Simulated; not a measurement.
**Cd3Ag: a trial structure relaxed**

Where does Cd3Ag go from the start given, BiF3 (D0_3) type (Fm-3m, No. 225)?

Method: DFT r2SCAN, scalar-relativistic, plane waves, PAW.

## (1) Starting point

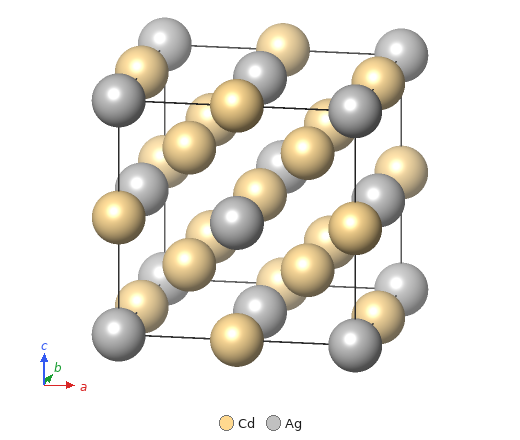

The starting structure, seen slightly off an axis (cadmium orange, silver light grey). Atoms on the faces are drawn again on the opposite ones. The cell drawn here is the conventional one.

Structure file:

```cif
data_structure
_symmetry_space_group_name_H-M 'Fm-3m'
_symmetry_Int_Tables_number 225
_cell_length_a 7.0115
_cell_length_b 7.0115
_cell_length_c 7.0115
_cell_angle_alpha 90.000
_cell_angle_beta 90.000
_cell_angle_gamma 90.000
_cell_volume 344.69
loop_
_atom_site_label
_atom_site_type_symbol
_atom_site_symmetry_multiplicity
_atom_site_Wyckoff_symbol
_atom_site_fract_x
_atom_site_fract_y
_atom_site_fract_z
_atom_site_occupancy
Cd1 Cd 4 b 0.50000 0.00000 0.00000 1
Cd2 Cd 8 c 0.25000 0.75000 0.75000 1
Ag1 Ag 4 a 0.00000 0.00000 0.00000 1
```

## (2) A first look at the start

The input, input.yaml:

```yaml
crystal:
  lattice:
    - [0.0, 3.5057508612, 3.5057508612]
    - [3.5057508612, 0.0, 3.5057508612]
    - [3.5057508612, 3.5057508612, 0.0]
  atoms:
    - { symbol: Cd, position: [0.5, 0.5, 0.5] }
    - { symbol: Cd, position: [0.25, 0.25, 0.25] }
    - { symbol: Cd, position: [0.75, 0.75, 0.75] }
    - { symbol: Ag, position: [0.0, 0.0, 0.0] }
basis:
  ecutwfc: 500
kpoints:
  mp_grid: { grid: [4, 4, 4] }
hamiltonian:
  xc: r2scan
scf:
  occupations: { method: gaussian, width: 0.1 }
  lower_state_search: "off"
output:
  forces: true
  stress: true
  eigenvalues: true
```

Started as:

```bash
> dft run input.yaml --threads 1 --pin off --max-ram 2560MiB --backend cpu --events-out ev --progress --plain --runs-dir out
```

The program printed (excerpt; [...] marks lines left out):

```text
Warning: RAYON_NUM_THREADS=1 ignored (pool sized by the plan → 1); use --threads N
[...]
Pseudopotentials: kind: paw
Pseudopotential: Cd, paw, valence charge 20, recommended cutoff 500 eV (meta_gga), Cd.paw
Pseudopotential: Ag, paw, valence charge 19, recommended cutoff 500 eV (meta_gga), Ag.paw
Functional definition: r2SCAN
[...]
Crystal: 4 atoms, lattice volume = 86.173 Å³
Basis set: ecut = 500 eV, 2133 PW (Γ), exchange–correlation on 160×160×160 points (64 copies of the dense FFT grid, shifted against one another)
Bands: 48, of which v1, the nominal top of the filled ones, is band 40 counted from 1 (39 counted from 0)
Symmetry: 48 space group operations
Space group: Fm-3m (ITA 225), of the structure as read, at distance tolerance 4.4e-5 Å
k-points: 8 of 64
[...]
SCF iter   1: F=-32408.155802 eV  HF=-32408.163748 eV  |F-HF|=7.95e-3  |Δ(HF+E_count)|=         —  Δρ=7.14e-3  dr2=2.83e-2  dr2_τ=2.44e-2  ethr=1.77e-3  ⟨swp⟩=7.2  Hψ=1365  notcnv=0  defer=2
[...]
SCF iter   7: F=-32408.168037 eV  HF=-32408.168037 eV  |F-HF|=1.78e-9  |Δ(HF+E_count)|=   8.41e-8  Δρ=4.48e-6  dr2=1.24e-8  dr2_τ=1.37e-9  ethr=1.27e-10  ⟨swp⟩=8.2  Hψ=1569  notcnv=0
[...]
SCF converged after 7 iterations
Free energy (F): -32408.168037 eV
[...]
E sigma→0 (E₀):  -32408.163609 eV
Entropy (-TS):   -0.008856 eV (-2.214 meV/atom)
Fermi energy:    14.600359 eV
[...]
--- Forces (eV/Å), atoms counted from 1 ---
  atom   1  Cd     0.00000000    -0.00000000    -0.00000000
  atom   2  Cd    -0.00000000    -0.00000000     0.00000000
  atom   3  Cd     0.00000000    -0.00000000     0.00000000
  atom   4  Ag    -0.00000000     0.00000000     0.00000000
[...]
--- Stress (GPa, compression-positive) ---
       -5.251247      -0.000000       0.000000
        0.000000      -5.251247       0.000000
        0.000000      -0.000000      -5.251247
  P = ⅓ Tr σ = -5.2512 GPa (-52.512 kbar)
--- Band table (eV; the first three rows and the last of 8) ---
[...]
```

Wall time 5.8 s (1 thread of Arm Neoverse V2, shared host); peak memory 0.6 GiB.

From the probe: pressure -5.3 GPa, largest force 0.00 eV/Å, gap on this mesh none (metal). With stress or forces this large, a rough relaxation on a coarse mesh goes ahead of the careful one.

## (3) A loose first relaxation

input.yaml: that of step 2 with these lines changed.

```diff
@@ -23 +23,6 @@
   eigenvalues: true
+relax:
+  adjacent_minimum: "off"
+  f_tol: 0.04
+  max_steps: 70
+  cell: { stress_tol: 0.4 }
```

Started as:

```bash
> dft run input.yaml --threads 1 --pin off --max-ram 2560MiB --backend cpu --events-out ev --progress --plain --runs-dir out
```

The program printed:

```text
Warning: RAYON_NUM_THREADS=1 ignored (pool sized by the plan → 1); use --threads N
Engine: dft, aarch64-unknown-linux-gnu
[... 4 set-up lines as earlier in the session ...]
  parameter k0 = 0.174
  parameter k1 = 0.065
  parameter a1 = 4.9479
  exchange = r2scan_x(k0 = k0, k1 = k1, a1 = a1)
  correlation = r2scan_c
Crystal: 4 atoms, lattice volume = 86.173 Å³
Basis set: ecut = 500 eV, 2133 PW (Γ), exchange–correlation on 160×160×160 points (64 copies of the dense FFT grid, shifted against one another)
Bands: 48, of which v1, the nominal top of the filled ones, is band 40 counted from 1 (39 counted from 0)
[... 2 set-up lines as earlier in the session ...]
k-points: 8 of 64
Non-local potential: Cd, projectors of the file, l = 0: 3, l = 1: 2, l = 2: 2, l = 3: 1
Non-local potential: Ag, projectors of the file, l = 0: 3, l = 1: 2, l = 2: 2, l = 3: 1
PAW form: soft (Blöchl's): semilocal exchange-correlation on the pseudo side does not see the compensation charge
PAW frozen core: Cd, regenerated for the run's functional (the file was generated under x = pbe(κ = 0.804, μ = 0.2195149727645171), c = pbe(β = 0.06672455060314922))
PAW frozen core: Ag, regenerated for the run's functional (the file was generated under x = pbe(κ = 0.804, μ = 0.2195149727645171), c = pbe(β = 0.06672455060314922))
PAW one-centre angular grid: Cd, 590 points (default); XC on 160 Gauss nodes
PAW one-centre angular grid: Ag, 590 points (default); XC on 160 Gauss nodes
Initial density: superposition of atomic densities (neutral atoms: chi_scale 0, normalization atom), corrected by the library's trained network
Initial wavefunctions: pseudopotential atomic-orbital guess
Functional: x = r2scan, c = r2scan; τ floored in thin density (d = 2e-4 eV/Å³)
SCF iter   1: F=-32408.155802 eV  HF=-32408.163748 eV  |F-HF|=7.95e-3  |Δ(HF+E_count)|=         —  Δρ=7.14e-3  dr2=2.83e-2  dr2_τ=2.44e-2  ethr=1.77e-3  ⟨swp⟩=7.2  Hψ=1365  notcnv=0  defer=2
preconditioner: auto → Resta (q_TF=auto, 2.689 Å⁻¹)  ε∞=5.4  [insulator: Δε(μ)=0.116 eV  Ē_g=13.024 eV  σ=0.100 eV  W_gap=0.59  n_scr=26 (ndim 8)  ℏωp=27.4 eV  f_vac=0.000  D(μ)=1.75/eV (n_scr^D=14)  ε∞_Penn≈5.4]
SCF iter   2: F=-32408.167079 eV  HF=-32408.167119 eV  |F-HF|=3.97e-5  |Δ(HF+E_count)|=   3.37e-3  Δρ=3.77e-3  dr2=4.89e-3  dr2_τ=1.27e-3  ethr=3.59e-5  ⟨swp⟩=2.0  Hψ=545  notcnv=0  defer=7
SCF iter   3: F=-32408.167791 eV  HF=-32408.167843 eV  |F-HF|=5.17e-5  |Δ(HF+E_count)|=   7.24e-4  Δρ=1.27e-3  dr2=8.16e-4  dr2_τ=9.12e-5  ethr=6.18e-6  ⟨swp⟩=2.1  Hψ=523  notcnv=0  defer=7
SCF iter   4: F=-32408.168003 eV  HF=-32408.167970 eV  |F-HF|=3.26e-5  |Δ(HF+E_count)|=   1.27e-4  Δρ=2.06e-4  dr2=4.63e-5  dr2_τ=2.23e-6  ethr=1.03e-6  ⟨swp⟩=2.0  Hψ=506  notcnv=0  defer=7
SCF iter   5: F=-32408.168035 eV  HF=-32408.168033 eV  |F-HF|=2.21e-6  |Δ(HF+E_count)|=   6.24e-5  Δρ=7.67e-5  dr2=5.77e-6  dr2_τ=1.85e-7  ethr=5.86e-8  ⟨swp⟩=2.0  Hψ=535  notcnv=0  defer=7
SCF iter   6: F=-32408.168036 eV  HF=-32408.168036 eV  |F-HF|=3.06e-8  |Δ(HF+E_count)|=   3.95e-6  Δρ=2.35e-5  dr2=2.72e-7  dr2_τ=1.59e-8  ethr=7.31e-9  ⟨swp⟩=2.0  Hψ=678  notcnv=0  defer=7
SCF iter   7: F=-32408.168037 eV  HF=-32408.168037 eV  |F-HF|=1.78e-9  |Δ(HF+E_count)|=   8.42e-8  Δρ=4.47e-6  dr2=1.24e-8  dr2_τ=1.37e-9  ethr=1.27e-10  ⟨swp⟩=8.6  Hψ=1704  notcnv=0
SCF 1 converged in 7 iterations: F = -32408.168037 eV  dr2 = 1.24e-8
relax step   1: F+E_penalty+E_count = -32408.16803656 eV  Δ(F+E_penalty+E_count) = +0.000e0 eV  max|allowed force component| = 4.626e-18 eV/Å  Δτ_max = 0.0000 Å  P = -5.251 GPa  Ω = 86.173 Å³  (7 SCF iters, dr2 threshold 1.00e-7 eV, accepted)
Crystal: 4 atoms, lattice volume = 75.869 Å³
Basis set: ecut = 500 eV, 1917 PW (Γ), exchange–correlation on 160×160×160 points (64 copies of the dense FFT grid, shifted against one another)
Initial density: handed on by an earlier stage of this run
Initial wavefunctions: those handed on with the density
iter 1 solved again at ethr=1.60e-4 eV; its pass at ethr=3.10e-3 eV (dr2=1.27e-1 eV) is discarded
SCF iter   1: F=-32408.154533 eV  HF=-32406.393803 eV  |F-HF|=1.76e0  |Δ(HF+E_count)|=         —  Δρ=1.21e-2  dr2=1.28e-1  dr2_τ=1.48e0  ethr=1.60e-4  ⟨swp⟩=1.5  Hψ=1780  notcnv=0
preconditioner: auto → Resta (q_TF=auto, 2.747 Å⁻¹)  ε∞=5.5  [insulator: Δε(μ)=0.171 eV  Ē_g=13.809 eV  σ=0.100 eV  W_gap=0.52  n_scr=26 (ndim 8)  ℏωp=29.2 eV  f_vac=0.000  D(μ)=2.19/eV (n_scr^D=14)  ε∞_Penn≈5.5]
SCF iter   2: F=-32408.272853 eV  HF=-32408.268706 eV  |F-HF|=4.15e-3  |Δ(HF+E_count)|=    1.87e0  Δρ=3.30e-3  dr2=4.00e-3  dr2_τ=1.38e-3  ethr=1.60e-4  ⟨swp⟩=2.9  Hψ=841  notcnv=0
SCF iter   3: F=-32408.273989 eV  HF=-32408.272747 eV  |F-HF|=1.24e-3  |Δ(HF+E_count)|=   4.04e-3  Δρ=1.75e-3  dr2=1.65e-3  dr2_τ=1.22e-4  ethr=5.06e-6  ⟨swp⟩=2.0  Hψ=770  notcnv=0  defer=1
SCF iter   4: F=-32408.274459 eV  HF=-32408.274403 eV  |F-HF|=5.56e-5  |Δ(HF+E_count)|=   1.66e-3  Δρ=6.16e-4  dr2=2.16e-4  dr2_τ=1.84e-5  ethr=2.09e-6  ⟨swp⟩=2.0  Hψ=684  notcnv=0  defer=1
SCF iter   5: F=-32408.274488 eV  HF=-32408.274482 eV  |F-HF|=5.65e-6  |Δ(HF+E_count)|=   7.89e-5  Δρ=1.15e-4  dr2=8.89e-6  dr2_τ=6.07e-7  ethr=2.73e-7  ⟨swp⟩=2.0  Hψ=652  notcnv=0  defer=1
SCF iter   6: F=-32408.274491 eV  HF=-32408.274490 eV  |F-HF|=6.27e-7  |Δ(HF+E_count)|=   7.99e-6  Δρ=3.21e-5  dr2=7.37e-7  dr2_τ=3.45e-8  ethr=1.13e-8  ⟨swp⟩=2.0  Hψ=548  notcnv=0  defer=1
SCF iter   7: F=-32408.274491 eV  HF=-32408.274491 eV  |F-HF|=3.06e-9  |Δ(HF+E_count)|=   9.35e-7  Δρ=5.60e-6  dr2=2.56e-8  dr2_τ=1.86e-9  ethr=5.06e-10  ⟨swp⟩=7.5  Hψ=1569  notcnv=0
SCF 2 converged in 7 iterations: F = -32408.274491 eV  dr2 = 2.56e-8
relax step   2: F+E_penalty+E_count = -32408.27449102 eV  Δ(F+E_penalty+E_count) = -1.065e-1 eV  max|allowed force component| = 1.301e-17 eV/Å  Δτ_max = 0.0000 Å  P = +3.014 GPa  Ω = 75.869 Å³  energy of the carried Pulay correction = +6.822e-3 eV  (7 SCF iters, dr2 threshold 4.00e-7 eV, accepted)
Crystal: 4 atoms, lattice volume = 79.328 Å³
Basis set: ecut = 500 eV, 1989 PW (Γ), exchange–correlation on 160×160×160 points (64 copies of the dense FFT grid, shifted against one another)
iter 1 solved again at ethr=4.14e-5 eV; its pass at ethr=3.10e-3 eV (dr2=3.27e-2 eV) is discarded
SCF iter   1: F=-32408.268876 eV  HF=-32408.049835 eV  |F-HF|=2.19e-1  |Δ(HF+E_count)|=         —  Δρ=6.16e-3  dr2=3.37e-2  dr2_τ=1.95e-1  ethr=4.14e-5  ⟨swp⟩=1.4  Hψ=1700  notcnv=0
preconditioner: auto → Resta (q_TF=auto, 2.726 Å⁻¹)  ε∞=5.4  [insulator: Δε(μ)=0.176 eV  Ē_g=13.565 eV  σ=0.100 eV  W_gap=0.76  n_scr=26 (ndim 8)  ℏωp=28.6 eV  f_vac=0.000  D(μ)=1.80/eV (n_scr^D=14)  ε∞_Penn≈5.4]
SCF iter   2: F=-32408.298106 eV  HF=-32408.298858 eV  |F-HF|=7.52e-4  |Δ(HF+E_count)|=   2.49e-1  Δρ=2.42e-3  dr2=2.32e-3  dr2_τ=5.53e-4  ethr=4.14e-5  ⟨swp⟩=2.0  Hψ=754  notcnv=0
SCF iter   3: F=-32408.299083 eV  HF=-32408.298902 eV  |F-HF|=1.82e-4  |Δ(HF+E_count)|=   4.38e-5  Δρ=1.05e-3  dr2=4.79e-4  dr2_τ=5.15e-5  ethr=2.94e-6  ⟨swp⟩=2.0  Hψ=681  notcnv=0
SCF iter   4: F=-32408.299201 eV  HF=-32408.299272 eV  |F-HF|=7.16e-5  |Δ(HF+E_count)|=   3.71e-4  Δρ=3.82e-4  dr2=1.11e-4  dr2_τ=3.15e-6  ethr=6.06e-7  ⟨swp⟩=2.0  Hψ=707  notcnv=0
SCF iter   5: F=-32408.299199 eV  HF=-32408.299213 eV  |F-HF|=1.36e-5  |Δ(HF+E_count)|=   5.96e-5  Δρ=1.64e-4  dr2=2.25e-5  dr2_τ=8.70e-7  ethr=1.41e-7  ⟨swp⟩=2.1  Hψ=502  notcnv=0
SCF iter   6: F=-32408.299212 eV  HF=-32408.299212 eV  |F-HF|=7.46e-8  |Δ(HF+E_count)|=   1.11e-6  Δρ=2.26e-5  dr2=3.92e-7  dr2_τ=2.03e-8  ethr=5.06e-10  ⟨swp⟩=6.4  Hψ=1916  notcnv=0
SCF 3 converged in 6 iterations: F = -32408.299212 eV  dr2 = 3.92e-7
relax step   3: F+E_penalty+E_count = -32408.29921174 eV  Δ(F+E_penalty+E_count) = -2.472e-2 eV  max|allowed force component| = 6.939e-18 eV/Å  Δτ_max = 0.0000 Å  P = -0.328 GPa  Ω = 79.328 Å³  energy of the carried Pulay correction = +4.437e-3 eV  (6 SCF iters, dr2 threshold 4.00e-7 eV, accepted)
Basis set: ecut = 500 eV, 1989 PW (Γ), exchange–correlation on 144×144×144 points (64 copies of the dense FFT grid, shifted against one another)
Initial wavefunctions: pseudopotential atomic-orbital guess (no wavefunctions were taken with the density)
iter 1 solved again at ethr=9.61e-9 eV; its pass at ethr=3.10e-3 eV (dr2=7.60e-6 eV) is discarded
SCF iter   1: F=-32408.295338 eV  HF=-32408.295323 eV  |F-HF|=1.55e-5  |Δ(HF+E_count)|=         —  Δρ=2.15e-4  dr2=4.86e-6  dr2_τ=6.38e-5  ethr=9.61e-9  ⟨swp⟩=3.4  Hψ=2386  notcnv=0
preconditioner: auto → Resta (q_TF=auto, 2.726 Å⁻¹)  ε∞=5.5  [insulator: Δε(μ)=0.169 eV  Ē_g=13.522 eV  σ=0.100 eV  W_gap=0.74  n_scr=26 (ndim 8)  ℏωp=28.6 eV  f_vac=0.000  D(μ)=1.85/eV (n_scr^D=14)  ε∞_Penn≈5.5]
SCF iter   2: F=-32408.295365 eV  HF=-32408.295362 eV  |F-HF|=2.67e-6  |Δ(HF+E_count)|=   3.96e-5  Δρ=1.11e-4  dr2=1.30e-6  dr2_τ=9.70e-7  ethr=6.15e-9  ⟨swp⟩=2.2  Hψ=594  notcnv=0
SCF iter   3: F=-32408.295365 eV  HF=-32408.295365 eV  |F-HF|=4.88e-8  |Δ(HF+E_count)|=   2.86e-6  Δρ=1.39e-5  dr2=8.79e-8  dr2_τ=2.40e-8  ethr=1.65e-9  ⟨swp⟩=2.1  Hψ=586  notcnv=0
SCF iter   4: F=-32408.295365 eV  HF=-32408.295365 eV  |F-HF|=1.31e-8  |Δ(HF+E_count)|=   7.14e-8  Δρ=4.26e-6  dr2=1.17e-8  dr2_τ=8.18e-10  ethr=1.11e-10  ⟨swp⟩=2.0  Hψ=594  notcnv=0
SCF iter   5: F=-32408.295365 eV  HF=-32408.295365 eV  |F-HF|=1.92e-9  |Δ(HF+E_count)|=   1.49e-8  Δρ=2.07e-6  dr2=1.87e-9  dr2_τ=3.00e-10  ethr=3.24e-12  ⟨swp⟩=5.0  Hψ=1297  notcnv=0
SCF 4 converged in 5 iterations: F = -32408.295365 eV  dr2 = 1.87e-9
relax step   4: F+E_penalty+E_count = -32408.29536544 eV  Δ(F+E_penalty+E_count) = +3.846e-3 eV  max|allowed force component| = 6.794e-18 eV/Å  Δτ_max = 0.0000 Å  P = -0.360 GPa  Ω = 79.328 Å³  stress off target by 3.60e-1 GPa  SCF on the basis re-selected at this cell (its energy is not comparable with the rows above)  (5 SCF iters)
basis re-selected at this cell: Δ(F+E_penalty+E_count) = +3.846e-3 eV, ΔP = -0.033 GPa vs the last step (what re-selecting the basis moved, of the pressure what is left beyond the Pulay correction that the steps carried, after the strain that the cell walked since its last selection, with what the two solves' SCF thresholds leave and, on support functions, any second-order correction that the steps lacked; it is no measure of the basis error at this ecutwfc). The dense FFT grid was sized anew with the basis: this SCF ran on 36×36×36 points, the steps before it on 40×40×40, so part of this shift can come from that change (see relax.cell in the input reference). This SCF's stress stands 3.60e-1 GPa from its target on what of the cell is left free (relax.cell.stress_tol is 4.00e-1 GPa) and its largest allowed force component is 6.79e-18 eV/Å (relax.f_tol is 4.00e-2 eV/Å): within both
SCF converged after 5 iterations
Free energy (F): -32408.295365 eV
Harris-Foulkes:  -32408.295365 eV  (|F-HF|=1.92e-9)
Internal energy: -32408.286127 eV  (E = F + TS)
E sigma→0 (E₀):  -32408.290746 eV
Entropy (-TS):   -0.009239 eV (-2.310 meV/atom)
Fermi energy:    16.437975 eV
--- Per-component energies (eV) ---
  E_band       = -1478.922540
  E_kinetic    = 2043.296651
  E_local      = -10769.419945  (includes V_loc(G=0)·N_el)
  E_nonlocal   = 180.016347
  E_hartree    = 5050.761970
  E_xc         = -685.183156
  E_vxc        = -1004.133763  (∫ρ·V_xc dr)
  E_paw        = -16235.182687  (= ΣΔE_a)
  E_vpaw       = -2101.882790  (= ΣTr[D̂ρ^β])
  E_aug_tail   = 0.000086  (compensation charges beyond the density's cutoff)
  E_vtau       = 71.673932  (kinetic-family band-sum trace: ∫τ·v_τ [+ j·A + Jᵃ·Aᵃ] dr)
  E_ewald      = -11990.371770
  E_core_change = -2.203623  (= ΣΔE_core)
  E_smearing   = -0.009239  (= −TS)
  E_closure    = -0.000000  (closes the sum)
  Σ components = -32408.295365   (vs F -32408.295365, Δ=0.00e0)
--- Forces (eV/Å), atoms counted from 1 ---
  atom   1  Cd    -0.00000000    -0.00000000    -0.00000000
  atom   2  Cd    -0.00000000     0.00000000    -0.00000000
  atom   3  Cd    -0.00000000    -0.00000000     0.00000000
  atom   4  Ag     0.00000000    -0.00000000    -0.00000000
  max |Σ_I F_I| component: 2.31e-17 eV/Å
--- Stress (GPa, compression-positive) ---
       -0.360447       0.000000       0.000000
        0.000000      -0.360447       0.000000
        0.000000       0.000000      -0.360447
  P = ⅓ Tr σ = -0.3604 GPa (-3.604 kbar)
--- Band table (eV; the first three rows and the last of 8) ---
  k-point 0: bands = ["-90.3200", "-90.2567", "-90.2562", "-79.3258", "-50.4556", "-50.4556", "-50.4556", "-50.3944", "-50.3944", "-50.3944", "-50.3852", "-50.3852", "-50.3852", "-41.9395", "-41.9395", "-41.9395", "5.5508", "5.5508", "5.9297", "5.9297", "5.9297", "6.0191", "6.0191", "6.0191", "6.5303", "6.7431", "6.7431", "6.7627", "6.7627", "6.7627", "6.8094", "6.8094", "10.5170", "10.5170", "10.5170", "10.8644", "10.8644", "17.8548", "18.7401", "18.9276", "18.9276", "18.9276", "19.1412", "19.1412", "19.1412", "20.4433", "20.4433", "20.4433"]
  k-point 1: bands = ["-90.3199", "-90.2567", "-90.2563", "-79.3258", "-50.4563", "-50.4563", "-50.4550", "-50.3933", "-50.3933", "-50.3918", "-50.3884", "-50.3857", "-50.3857", "-41.9395", "-41.9395", "-41.9395", "5.7104", "5.7104", "5.7446", "5.8103", "5.8103", "6.1476", "6.1476", "6.2764", "6.5671", "6.5671", "6.5916", "6.7258", "6.7258", "6.8902", "6.8902", "7.3058", "10.2683", "10.5485", "10.5485", "10.7974", "10.7974", "14.0540", "17.6114", "17.7118", "17.7118", "19.1396", "19.1697", "19.1697", "20.7103", "21.7702", "21.7702", "24.7747"]
  k-point 2: bands = ["-90.3198", "-90.2566", "-90.2565", "-79.3258", "-50.4569", "-50.4569", "-50.4542", "-50.3919", "-50.3919", "-50.3919", "-50.3891", "-50.3864", "-50.3864", "-41.9396", "-41.9395", "-41.9395", "5.7489", "5.7489", "5.8248", "5.9595", "5.9595", "6.2094", "6.2282", "6.2282", "6.3302", "6.3302", "6.4334", "6.7047", "6.7047", "6.9184", "6.9184", "9.0937", "9.6486", "10.5060", "10.5060", "10.7991", "10.7991", "11.3173", "17.4707", "17.7865", "17.7865", "17.9369", "17.9369", "18.5402", "24.7815", "24.8396", "25.2834", "25.2834"]
  k-point 7: bands = ["-90.3198", "-90.2566", "-90.2566", "-79.3258", "-50.4586", "-50.4551", "-50.4551", "-50.3952", "-50.3886", "-50.3886", "-50.3883", "-50.3883", "-50.3880", "-41.9395", "-41.9395", "-41.9395", "5.7029", "5.7029", "5.7718", "5.7826", "5.9083", "6.1688", "6.1688", "6.3824", "6.4129", "6.5045", "6.5045", "6.6064", "6.8039", "6.8039", "7.0394", "10.0932", "10.3218", "10.3218", "10.5413", "10.8050", "11.9925", "11.9925", "12.2352", "12.3709", "19.8154", "19.8154", "19.9581", "20.2065", "25.6722", "26.1425", "26.1650", "26.1650"]
--- Relaxed structure (3 steps of the walk, 3 accepted, 1 SCFs on fresh bases) ---
  F+E_penalty+E_count = -32408.29536544 eV   max|allowed force component| = 6.794e-18 eV/Å   (the final SCF, on the basis selected at the relaxed cell)
  cell:  # Å, volume = 79.3281 Å³
    - [2.1382117680737565e-50, 3.4103503745912342, 3.4103503745912342]
    - [3.4103503745912342, -2.8024546180925743e-34, 3.4103503745912342]
    - [3.4103503745912342, 3.4103503745912342, -7.643058049343385e-35]
  atoms:
    - { symbol: Cd, position: [0.5, 0.5, 0.5] }
    - { symbol: Cd, position: [0.25, 0.25, 0.25] }
    - { symbol: Cd, position: [0.7500000000000001, 0.7500000000000001, 0.7500000000000001] }
    - { symbol: Ag, position: [-8.48544145964406e-35, 4.837327533896142e-35, -1.1793780068778212e-34] }
```

It took 21 s on 1 thread of Arm Neoverse V2, shared host; peak memory 0.61 GiB.

Step by step:

| step | energy from step 1 (eV/cell) | largest force component (eV/Å) | pressure (GPa) | volume (Å³) |
| --- | --- | --- | --- | --- |
| 1 | 0.0000 | 0.0000 | -5.25 | 86.17 |
| 2 | -0.1065 | 0.0000 | 3.01 | 75.87 |
| 3 | -0.1312 | 0.0000 | -0.33 | 79.33 |
| 4 | -0.1273 | 0.0000 | -0.36 | 79.33 |

Step 1 is the start. Step 4 repeats the geometry before it on a plane-wave basis chosen anew for that cell, so its energy need not be comparable with the rows above.

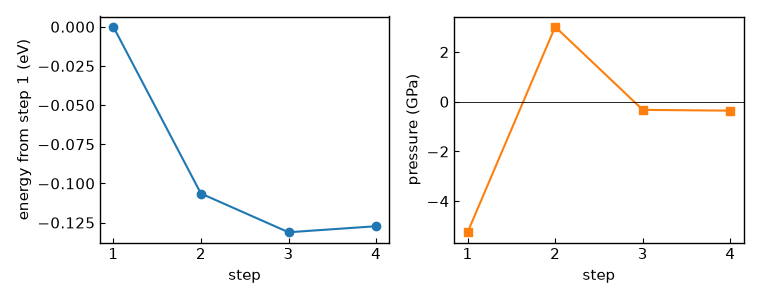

Energy and pressure along the relaxation.

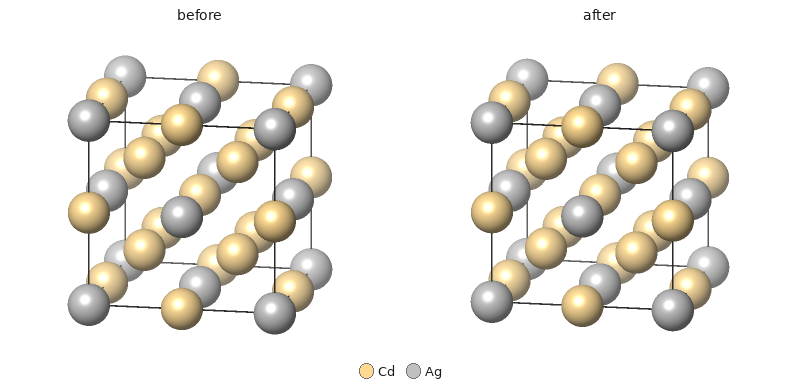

The structure before (left) and after (right) the relaxation, drawn at the same scale.

Lengths and angles in the start's conventional setting:

|  | before | after | change |
| --- | --- | --- | --- |
| a (Å) | 7.012 | 6.821 | -2.7 % |
| b (Å) | 7.012 | 6.821 | -2.7 % |
| c (Å) | 7.012 | 6.821 | -2.7 % |
| volume (Å³/atom) | 21.54 | 19.83 | -7.9 % |
| shortest distance (Å) | 3.036 | 2.953 | -2.7 % |
| space group (0.01 Å) | Fm-3m | Fm-3m | same |

The run keeps the 48 symmetry operations of the start, so it could not have lowered the symmetry.

[end of part 1 of 2]
